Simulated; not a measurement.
# O on V(110): change of the work function, part 2 of 5

Aim: the work function of V(110) at several coverages of O (top site), and the dipole that each adsorbate carries.

Plane-wave DFT, PBE, built-in PAW (the session's first sound run).

So far, work function, upper face (eV): step 2 (the clean slab) 4.70.

## 3. The covered slab, k-mesh 4×4×1, coverage 0.111 ML

System of this step: V36O (O/V(110)). The cell holds 37 atoms: 36 V and 1 O. Cell: a = 7.846 Å, b = 7.846 Å, c = 26.393 Å, α = 90.0°, β = 90.0°, γ = 70.5°. Vacuum lies along c.

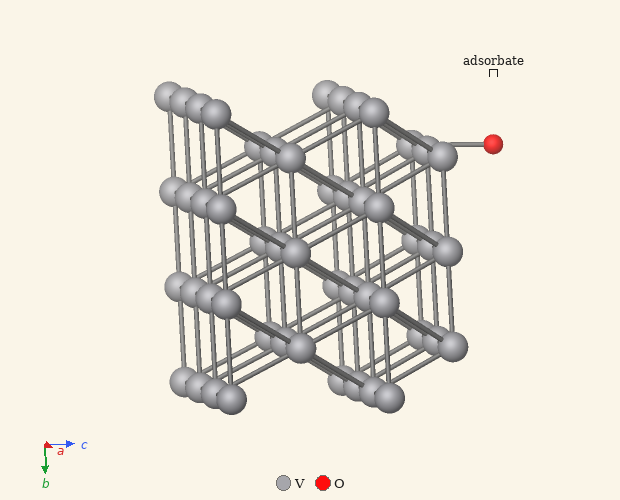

The cell of this step (vanadium grey, oxygen red). Some periodic images of atoms are drawn too.

The clean slab as it ended is repeated in the plane and the adsorbate is set on one face; the cell's size fixes the coverage, and the k-mesh shrinks with it to keep the sampling density about even. Adsorbate and upper layers relax, since the dipole depends on the height.

The input, input.yaml:

```yaml
crystal:
  lattice:
    - [6.4063874376, -4.53, 0.0]
    - [6.4063874376, 4.53, 0.0]
    - [0.0, 0.0, 26.3930936162]
  atoms:
    - { symbol: V, position: [0.0, 0.0, 0.3409982979] }
    - { symbol: V, position: [0.1666666667, 0.1666666667, 0.4219081946] }
    - { symbol: V, position: [0.0, 0.0, 0.501268491] }
    - { symbol: V, position: [0.1666666667, 0.1666666667, 0.5760254496] }
    - { symbol: V, position: [0.0, 0.3333333333, 0.3409982979] }
    - { symbol: V, position: [0.1666666667, 0.5, 0.4219081946] }
    - { symbol: V, position: [0.0, 0.3333333333, 0.501268491] }
    - { symbol: V, position: [0.1666666667, 0.5, 0.5760254496] }
    - { symbol: V, position: [0.0, 0.6666666667, 0.3409982979] }
    - { symbol: V, position: [0.1666666667, 0.8333333333, 0.4219081946] }
    - { symbol: V, position: [0.0, 0.6666666667, 0.501268491] }
    - { symbol: V, position: [0.1666666667, 0.8333333333, 0.5760254496] }
    - { symbol: V, position: [0.3333333333, 0.0, 0.3409982979] }
    - { symbol: V, position: [0.5, 0.1666666667, 0.4219081946] }
    - { symbol: V, position: [0.3333333333, 0.0, 0.501268491] }
    - { symbol: V, position: [0.5, 0.1666666667, 0.5760254496] }
    - { symbol: V, position: [0.3333333333, 0.3333333333, 0.3409982979] }
    - { symbol: V, position: [0.5, 0.5, 0.4219081946] }
    - { symbol: V, position: [0.3333333333, 0.3333333333, 0.501268491] }
    - { symbol: V, position: [0.5, 0.5, 0.5760254496] }
    - { symbol: V, position: [0.3333333333, 0.6666666667, 0.3409982979] }
    - { symbol: V, position: [0.5, 0.8333333333, 0.4219081946] }
    - { symbol: V, position: [0.3333333333, 0.6666666667, 0.501268491] }
    - { symbol: V, position: [0.5, 0.8333333333, 0.5760254496] }
    - { symbol: V, position: [0.6666666667, 0.0, 0.3409982979] }
    - { symbol: V, position: [0.8333333333, 0.1666666667, 0.4219081946] }
    - { symbol: V, position: [0.6666666667, 0.0, 0.501268491] }
    - { symbol: V, position: [0.8333333333, 0.1666666667, 0.5760254496] }
    - { symbol: V, position: [0.6666666667, 0.3333333333, 0.3409982979] }
    - { symbol: V, position: [0.8333333333, 0.5, 0.4219081946] }
    - { symbol: V, position: [0.6666666667, 0.3333333333, 0.501268491] }
    - { symbol: V, position: [0.8333333333, 0.5, 0.5760254496] }
    - { symbol: V, position: [0.6666666667, 0.6666666667, 0.3409982979] }
    - { symbol: V, position: [0.8333333333, 0.8333333333, 0.4219081946] }
    - { symbol: V, position: [0.6666666667, 0.6666666667, 0.501268491] }
    - { symbol: V, position: [0.8333333333, 0.8333333333, 0.5760254496] }
    - { symbol: O, position: [0.1666666667, 0.1666666667, 0.6590017021] }
kpoints:
  mp_grid: { grid: [4, 4, 1] }
hamiltonian:
  xc: pbe
scf:
  occupations: { method: fermi_dirac, width: 0.1 }
  convergence: { dr2_threshold: 1.0e-08 }
efield:
  axis: 3
  dipole_correction: true
  ramp_position: 0.97
  ramp_width: 0.06
relax:
  f_tol: 0.02
  max_steps: 60
  constraints:
    - { sites: [0, 1, 4, 5, 8, 9, 12, 13, 16, 17, 20, 21, 24, 25, 28, 29, 32, 33] }
output:
  bader: true
  write_potential: true
  write_density: true
  volumetric_format: npy
```

Launch:

```sh
dft run input.yaml --threads 4 --pin off --max-ram 12288MiB --backend cpu --events-out ev --progress --plain --runs-dir out
```

Numbers of over 12 decimals in the logs are rounded to 6 here.

The program printed:

```text
[...]
Crystal: 37 atoms, lattice volume = 1531.905 Å³
Basis set: ecut = 420 eV, 29831 PW (Γ), exchange–correlation on 108×108×360 points (8 copies of the dense FFT grid, shifted against one another)
Bands: 285, of which v1, the nominal top of the filled ones, is band 237 counted from 1 (236 counted from 0)
Symmetry: 4 space group operations
[...]
k-points: 7 of 16
[...]
SCF iter   1: F=—  HF=-105396.076786 eV  |F-HF|=—  |Δ(HF+E_count)|=         —  Δρ=1.42e-2  dr2=4.85e1  ethr=1.77e-3  p=-0.217 e·Å  D=-2.56e-2 V/Å  ΔV_dip=0.68 eV  dr2_dipole=1.77e1  V_vac-E_F(+/−)=5.57/4.89 eV  ⟨swp⟩=10.4  Hψ=9548  notcnv=0
[...]
SCF iter  11: F=-105395.608602 eV  HF=-105395.608602 eV  |F-HF|=4.58e-8  |Δ(HF+E_count)|=   1.48e-7  Δρ=5.84e-7  dr2=7.66e-9  ethr=2.11e-12  p=-0.266 e·Å  D=-3.14e-2 V/Å  ΔV_dip=0.83 eV  dr2_dipole=6.29e-11  V_vac-E_F(+/−)=5.61/4.78 eV  ⟨swp⟩=10.9  Hψ=13297  notcnv=0
SCF 1 converged in 11 iterations: F = -105395.608602 eV  dr2 = 7.66e-9
[...]
relax step   1: F+E_penalty+E_count = -105395.60860199 eV  Δ(F+E_penalty+E_count) = +0.000e0 eV  max|allowed force component| = 5.017e0 eV/Å  Δτ_max = 0.0000 Å  (11 SCF iters, accepted)
[...]
SCF iter  11: F=-105397.120226 eV  HF=-105397.120226 eV  |F-HF|=4.99e-9  |Δ(HF+E_count)|=   3.96e-8  Δρ=3.27e-7  dr2=2.67e-9  ethr=2.11e-12  p=-0.170 e·Å  D=-2.00e-2 V/Å  ΔV_dip=0.53 eV  dr2_dipole=3.94e-10  V_vac-E_F(+/−)=5.31/4.78 eV  ⟨swp⟩=9.9  Hψ=12296  notcnv=0
SCF 2 converged in 11 iterations: F = -105397.120226 eV  dr2 = 2.67e-9
[...]
relax step   2: F+E_penalty+E_count = -105397.12022621 eV  Δ(F+E_penalty+E_count) = -1.512e0 eV  max|allowed force component| = 4.705e0 eV/Å  Δτ_max = 0.1946 Å  (11 SCF iters, accepted)
[...]
SCF iter  11: F=-105397.425586 eV  HF=-105397.425586 eV  |F-HF|=3.75e-8  |Δ(HF+E_count)|=   3.80e-8  Δρ=3.47e-7  dr2=2.31e-9  ethr=2.11e-12  p=-0.017 e·Å  D=-2.01e-3 V/Å  ΔV_dip=0.05 eV  dr2_dipole=9.95e-12  V_vac-E_F(+/−)=4.84/4.78 eV  ⟨swp⟩=9.9  Hψ=12899  notcnv=0
SCF 3 converged in 11 iterations: F = -105397.425586 eV  dr2 = 2.31e-9
relax step   3: F+E_penalty+E_count = -105397.42558620 eV  Δ(F+E_penalty+E_count) = -3.054e-1 eV  max|allowed force component| = 7.243e0 eV/Å  Δτ_max = 0.1961 Å  (11 SCF iters, accepted)
[...]
relax step   4: F+E_penalty+E_count = -105397.85304157 eV  Δ(F+E_penalty+E_count) = -4.275e-1 eV  max|allowed force component| = 7.718e-1 eV/Å  Δτ_max = 0.0936 Å  (11 SCF iters, accepted)
[...]
relax step   5: F+E_penalty+E_count = -105397.86971579 eV  Δ(F+E_penalty+E_count) = -1.667e-2 eV  max|allowed force component| = 6.713e-1 eV/Å  Δτ_max = 0.1027 Å  (11 SCF iters, accepted)
[...]
relax step   6: F+E_penalty+E_count = -105397.89703624 eV  Δ(F+E_penalty+E_count) = -2.732e-2 eV  max|allowed force component| = 3.046e-2 eV/Å  Δτ_max = 0.0733 Å  (10 SCF iters, accepted)
SCF iter   1: F=—  HF=-105397.899703 eV  |F-HF|=—  |Δ(HF+E_count)|=         —  Δρ=5.98e-4  dr2=1.29e-2  ethr=4.05e-5  p=-0.076 e·Å  D=-9.02e-3 V/Å  ΔV_dip=0.24 eV  dr2_dipole=1.38e-5  V_vac-E_F(+/−)=5.02/4.78 eV  ⟨swp⟩=2.6  Hψ=3262  notcnv=0
[...]
SCF iter   8: F=-105397.897370 eV  HF=-105397.897370 eV  |F-HF|=3.09e-8  |Δ(HF+E_count)|=   6.10e-8  Δρ=5.66e-7  dr2=6.96e-9  ethr=2.11e-12  p=-0.077 e·Å  D=-9.10e-3 V/Å  ΔV_dip=0.24 eV  dr2_dipole=4.99e-11  V_vac-E_F(+/−)=5.02/4.78 eV  ⟨swp⟩=10.6  Hψ=13316  notcnv=0
SCF 7 converged in 8 iterations: F = -105397.897370 eV  dr2 = 6.96e-9
relax step   7: F+E_penalty+E_count = -105397.89736977 eV  Δ(F+E_penalty+E_count) = -3.335e-4 eV  max|allowed force component| = 6.088e-3 eV/Å  Δτ_max = 0.0052 Å  (8 SCF iters, accepted)
NSCF: frozen V_eff on 7 k-points
[...]
WARN: The output density's exchange-correlation potential varies sharply where the density is thin. Do not read a vacuum level from v_tot or v_xc, or from such a field of the output density. On a cell that repeats whose density bears no net charge and no dipole along the vacuum's axis use v_es (v_loc + v_h of the components); under efield.dipole_correction with no amplitude use v_es + v_field, which holds any externa [...]
SCF converged after 8 iterations
Free energy (F): -105397.897370 eV
[...]
Internal energy: -105395.849230 eV  (E = F + TS)
E sigma→0 (E₀):  -105396.873300 eV
Entropy (-TS):   -2.048140 eV (-55.355 meV/atom)
Fermi energy:    2.122685 eV
Dipole field:    D = -0.009099 V/Å  (p = -0.077031 e·Å, saw-weighted, corrected)
Work function:   Φ+ = 5.0239 eV   Φ− = 4.7838 eV
[...]
--- Forces (eV/Å), atoms counted from 1 ---
  atom   1  V     -0.01672443     0.00000000     0.55873857
  atom   2  V      0.00000000     0.00000000    -0.32063330
  atom   3  V      0.00466309     0.00000000    -0.00608846
  atom   4  V      0.00000000     0.00000000    -0.00165447
  atom   5  V      0.00000000    -0.02178618     0.53515213
  atom   6  V     -0.01915672    -0.02079071    -0.52651904
  atom   7  V      0.00000000     0.00231862     0.00216916
  atom   8  V      0.00030505     0.00185411     0.00425142
  atom   9  V      0.01419023    -0.00766105     0.54945735
  atom  10  V      0.01915672     0.02079071    -0.52651904
  atom  11  V      0.00540728     0.00198485     0.00268569
  atom  12  V     -0.00030505    -0.00185411     0.00425142
  atom  13  V      0.00000000     0.02178618     0.53515213
  atom  14  V     -0.01915672     0.02079071    -0.52651904
  atom  15  V      0.00000000    -0.00231862     0.00216916
  atom  16  V      0.00030505    -0.00185411     0.00425142
  atom  17  V      0.01672443     0.00000000     0.55873857
  atom  18  V      0.00646688     0.00000000    -0.67198651
  atom  19  V     -0.00466309     0.00000000    -0.00608846
  atom  20  V      0.00100651     0.00000000    -0.00309619
  atom  21  V     -0.01419023     0.00766105     0.54945735
  atom  22  V      0.00000000     0.02957998    -0.60620595
  atom  23  V     -0.00540728    -0.00198485     0.00268569
  atom  24  V      0.00000000     0.00521192    -0.00446081
  atom  25  V      0.01419023     0.00766105     0.54945735
  atom  26  V      0.01915672    -0.02079071    -0.52651904
  atom  27  V      0.00540728    -0.00198485     0.00268569
  atom  28  V     -0.00030505     0.00185411     0.00425142
  atom  29  V     -0.01419023    -0.00766105     0.54945735
  atom  30  V      0.00000000    -0.02957998    -0.60620595
  atom  31  V     -0.00540728     0.00198485     0.00268569
  atom  32  V      0.00000000    -0.00521192    -0.00446081
  atom  33  V      0.00000000     0.00000000     0.59862280
  atom  34  V     -0.00646688     0.00000000    -0.67198651
  atom  35  V      0.00000000     0.00000000    -0.00360013
  atom  36  V     -0.00100651     0.00000000    -0.00309619
  atom  37  O      0.00000000     0.00000000    -0.00068635
  max |Σ_I F_I| component: 5.91e-6 eV/Å
--- Band table (eV; the first three rows and the last of 7) ---
  k-point 0: bands = [... 233 lower, 2.1152, 2.1189, 2.1358, 2.1575, 2.1710, 2.1852, 2.2342, 2.2776, ... 44 higher]
  k-point 1: bands = [... 233 lower, 1.9434, 2.0543, 2.1124, 2.1262, 2.1686, 2.2337, 2.2597, 2.2911, ... 44 higher]
  k-point 2: bands = [... 233 lower, 1.9724, 2.0287, 2.0475, 2.0735, 2.1043, 2.1262, 2.1540, 2.2036, ... 44 higher]
  k-point 6: bands = [... 233 lower, 1.9699, 1.9813, 2.0334, 2.0686, 2.0845, 2.1063, 2.1139, 2.1240, ... 44 higher]
--- Relaxed structure (7 steps of the walk, 7 accepted, 0 SCFs on fresh bases) ---
  F+E_penalty+E_count = -105397.89736977 eV   max|allowed force component| = 6.088e-3 eV/Å
  atoms:
[...]
- { symbol: V, position: [0.166667, 0.166667, 0.4219081946] }
    - { symbol: V, position: [-0.000482564, -0.000482564, 0.502098] }
    - { symbol: V, position: [0.166667, 0.166667, 0.584096] }
    - { symbol: V, position: [1.6666695801248466e-11, 0.333333, 0.3409982979] }
    - { symbol: V, position: [0.166667, 0.500000, 0.4219081946] }
    - { symbol: V, position: [-0.00475473, 0.338088, 0.501130] }
    - { symbol: V, position: [0.170545, 0.505177, 0.576205] }
    - { symbol: V, position: [1.666672355682408e-11, 0.666667, 0.3409982979] }
    - { symbol: V, position: [0.166667, 0.833333, 0.4219081946] }
    - { symbol: V, position: [0.000232209, 0.667041, 0.501202] }
    - { symbol: V, position: [0.162788, 0.828156, 0.576205] }
    - { symbol: V, position: [0.333333, 1.6666695801248466e-11, 0.3409982979] }
    - { symbol: V, position: [0.500000, 0.166667, 0.4219081946] }
    - { symbol: V, position: [0.338088, -0.00475473, 0.501130] }
    - { symbol: V, position: [0.505177, 0.170545, 0.576205] }
    - { symbol: V, position: [0.333333, 0.333333, 0.3409982979] }
    - { symbol: V, position: [0.500000, 0.500000, 0.4219081946] }
    - { symbol: V, position: [0.333816, 0.333816, 0.502098] }
    - { symbol: V, position: [0.503802, 0.503802, 0.575987] }
    - { symbol: V, position: [0.333333, 0.666667, 0.3409982979] }
    - { symbol: V, position: [0.500000, 0.833333, 0.4219081946] }
    - { symbol: V, position: [0.333101, 0.666293, 0.501202] }
    - { symbol: V, position: [0.500138, 0.833195, 0.575138] }
    - { symbol: V, position: [0.666667, 1.666672355682408e-11, 0.3409982979] }
    - { symbol: V, position: [0.833333, 0.166667, 0.4219081946] }
    - { symbol: V, position: [0.667041, 0.000232209, 0.501202] }
    - { symbol: V, position: [0.828156, 0.162788, 0.576205] }
    - { symbol: V, position: [0.666667, 0.333333, 0.3409982979] }
    - { symbol: V, position: [0.833333, 0.500000, 0.4219081946] }
    - { symbol: V, position: [0.666293, 0.333101, 0.501202] }
    - { symbol: V, position: [0.833195, 0.500138, 0.575138] }
    - { symbol: V, position: [0.666667, 0.666667, 0.3409982979] }
    - { symbol: V, position: [0.833333, 0.833333, 0.4219081946] }
    - { symbol: V, position: [0.666667, 0.666667, 0.500342] }
    - { symbol: V, position: [0.829531, 0.829531, 0.575987] }
    - { symbol: O, position: [0.166667, 0.166667, 0.646281] }
--- Bader charges: 37 sites ---
  site symbol  charge [e]  shift [e]
     0      V     -0.0943     0.0000
     1      V      0.0967     0.0002
     2      V      0.0678     0.0004
     3      V      0.5683     0.0047
     4      V     -0.0957     0.0000
     5      V      0.0964     0.0002
     6      V      0.0628     0.0004
     7      V     -0.0548     0.0005
     8      V     -0.0954     0.0000
     9      V      0.0964     0.0002
    10      V      0.1205     0.0003
    11      V     -0.0548     0.0005
    12      V     -0.0957     0.0000
    13      V      0.0963     0.0002
    14      V      0.0627     0.0004
    15      V     -0.0548     0.0005
    16      V     -0.0943     0.0000
    17      V      0.0890     0.0002
    18      V      0.0678     0.0004
    19      V     -0.0884     0.0001
    20      V     -0.0954     0.0000
    21      V      0.0821     0.0000
    22      V      0.1205     0.0003
    23      V     -0.0613     0.0001
    24      V     -0.0954     0.0000
    25      V      0.0963     0.0002
    26      V      0.1205     0.0003
    27      V     -0.0548     0.0005
    28      V     -0.0954     0.0000
    29      V      0.0821     0.0000
    30      V      0.1205     0.0003
    31      V     -0.0613     0.0001
    32      V     -0.0890     0.0001
    33      V      0.0890     0.0002
    34      V      0.1289     0.0003
    35      V     -0.0884     0.0001
    36      O     -0.8955     0.0044
  estimated error of the sums over rays = 7.1e-4 e
```

Run time: 22 min. Hardware: 4 threads of Intel Xeon Platinum 8259CL at 2.50GHz (Skylake/Cascade Lake), shared host; peak memory 8.2 GiB.

Relaxation path:

```
step  energy less that of the first step (eV)  largest force component (eV/Å)
   1                                   0.0000                          5.0172
   2                                  -1.5116                          4.7053
   3                                  -1.8170                          7.2430
   4                                  -2.2444                          0.7718
   5                                  -2.2611                          0.6713
   6                                  -2.2884                          0.0305
   7                                  -2.2888                          0.0061
```

Forces are held to the 4 operations that the run works with; a distortion that breaks them can't arise in this run.

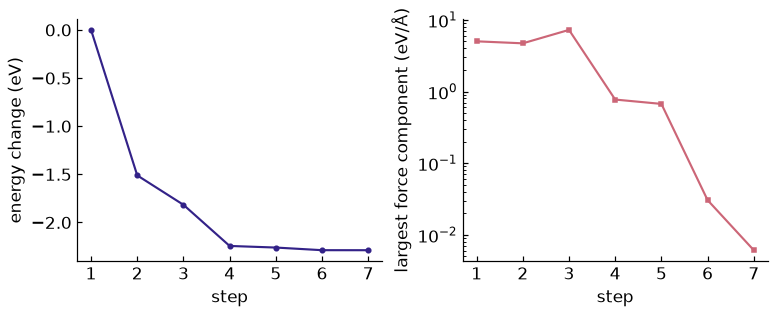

Energy and largest force along the relaxation.

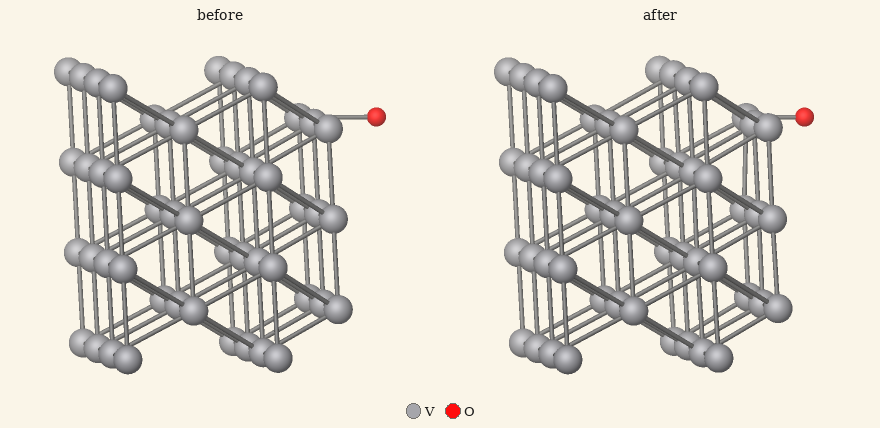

The structure before and after the relaxation, drawn at the same scale.

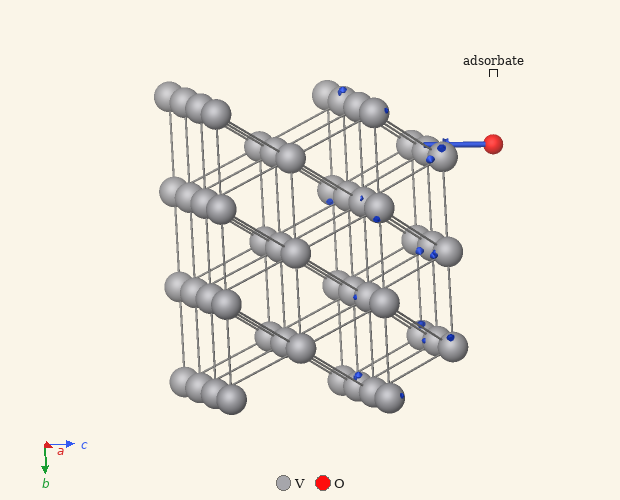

Displacements in the relaxation, exaggerated; the longest in the cell stands for 0.34 Å. Some periodic images of atoms are drawn too.

The atoms that moved most (Å):

```
atom      dx      dy      dz  length
 O37   0.000   0.000  -0.336   0.336
  V4   0.000   0.000   0.213   0.213
 V16   0.058  -0.006   0.005   0.059
  V8   0.058   0.006   0.005   0.059
 V12  -0.058  -0.006   0.005   0.059
 V28  -0.058   0.006   0.005   0.059
 V36  -0.049   0.000  -0.001   0.049
 V20   0.049   0.000  -0.001   0.049
```

The relaxed structure:

```cif
data_structure
_symmetry_space_group_name_H-M 'P 1'
_symmetry_Int_Tables_number 1
_cell_length_a 7.8462
_cell_length_b 7.8462
_cell_length_c 26.3931
_cell_angle_alpha 90.000
_cell_angle_beta 90.000
_cell_angle_gamma 70.529
_cell_volume 1531.90
loop_
_atom_site_label
_atom_site_type_symbol
_atom_site_fract_x
_atom_site_fract_y
_atom_site_fract_z
_atom_site_occupancy
V1 V 0.00000 0.00000 0.34100 1
V2 V 0.16667 0.16667 0.42191 1
V3 V 0.99952 0.99952 0.50210 1
V4 V 0.16667 0.16667 0.58410 1
V5 V 0.00000 0.33333 0.34100 1
V6 V 0.16667 0.50000 0.42191 1
V7 V 0.99525 0.33809 0.50113 1
V8 V 0.17054 0.50518 0.57620 1
V9 V 0.00000 0.66667 0.34100 1
V10 V 0.16667 0.83333 0.42191 1
V11 V 0.00023 0.66704 0.50120 1
V12 V 0.16279 0.82816 0.57620 1
V13 V 0.33333 0.00000 0.34100 1
V14 V 0.50000 0.16667 0.42191 1
V15 V 0.33809 0.99525 0.50113 1
V16 V 0.50518 0.17054 0.57620 1
V17 V 0.33333 0.33333 0.34100 1
V18 V 0.50000 0.50000 0.42191 1
V19 V 0.33382 0.33382 0.50210 1
V20 V 0.50380 0.50380 0.57599 1
V21 V 0.33333 0.66667 0.34100 1
V22 V 0.50000 0.83333 0.42191 1
V23 V 0.33310 0.66629 0.50120 1
V24 V 0.50014 0.83320 0.57514 1
V25 V 0.66667 0.00000 0.34100 1
V26 V 0.83333 0.16667 0.42191 1
V27 V 0.66704 0.00023 0.50120 1
V28 V 0.82816 0.16279 0.57620 1
V29 V 0.66667 0.33333 0.34100 1
V30 V 0.83333 0.50000 0.42191 1
V31 V 0.66629 0.33310 0.50120 1
V32 V 0.83320 0.50014 0.57514 1
V33 V 0.66667 0.66667 0.34100 1
V34 V 0.83333 0.83333 0.42191 1
V35 V 0.66667 0.66667 0.50034 1
V36 V 0.82953 0.82953 0.57599 1
O37 O 0.16667 0.16667 0.64628 1
```

This step gave:

```
energy at zero smearing        : -105396.8733 eV
work function, upper face      : 5.024 eV
work function, lower face      : 4.784 eV
dipole along the normal        : -0.07703 e·Å
step between the vacuum levels : 0.2402 eV
```

Running mean over 2.135 Å of the planar mean; the ramp of the sawtooth is left out. Electron's electrostatic potential energy less the Fermi level against z:

```csv
z (Å),electron's electrostatic potential energy less the Fermi level (eV)
4,4.78
5,4.77
6,4.65
7,3.50
8,-3.01
9,-7.87
10,-7.76
11,-7.75
12,-8.01
13,-7.90
14,-8.76
15,-8.38
16,-5.02
17,2.19
18,4.41
19,4.99
20,5.02
21,5.02
22,5.02
23,5.02
```

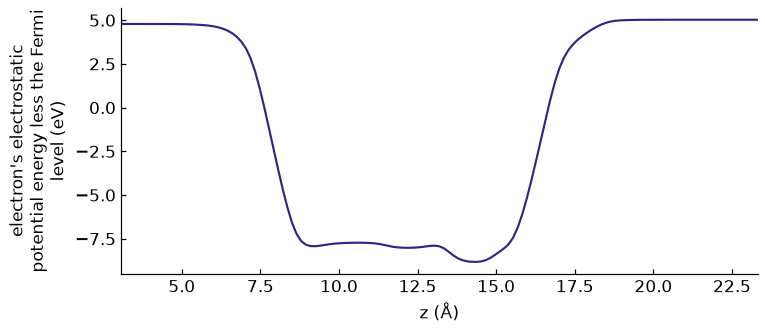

Electron's electrostatic potential energy less the Fermi level against z.

The relaxation took 7 steps and lowered the energy by 2.3 eV; the largest force on the free atoms ends at 0.0061 eV/Å.

The covered face has 5.02 eV, +0.32 eV against the clean one; the bare back face has moved by -0.01 eV, a measure of how thin the slab is.

[end of part 2 of 5]

[Logs are printed without paths, hosts, clocks, repeated set-up lines and the standing remarks that a program may print on its own settings, such as how far it seeks lower states.]

[Hosts, paths, dates, database ids (printed as entryN), source tags and the programs' standing remarks are cut or masked in the printed files.]

[Maps of the electrostatic potential energy from the program leave out the sawtooth potential of an applied field or a dipole correction, so their vacuum need not be flat; planar profiles and work functions include it.]
